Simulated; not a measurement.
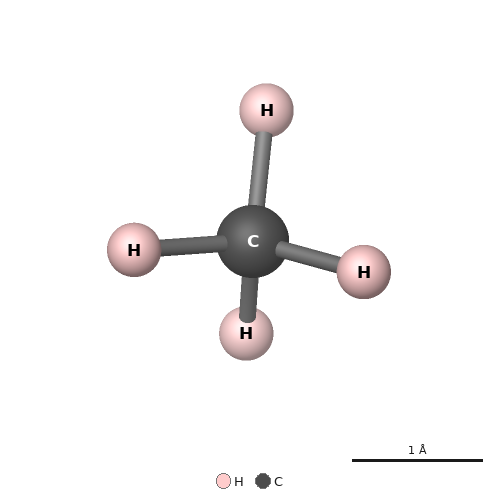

A ball-and-stick model of a molecule. Every bond is drawn as one stick, whatever its order.

The computed structure is the end point of a PBE0-D4/def2-TZVP optimisation.

Describe the molecule.

The molecule is CH4. This geometry has Td symmetry. Coordination: 1 C tetrahedral.

Cost: the PBE0-D4/def2-TZVP relaxation behind this (5 atoms in its input) took 0.45 s of wall time on 8 threads of Arm Neoverse V2. The host was shared with other jobs. The program was a development build.
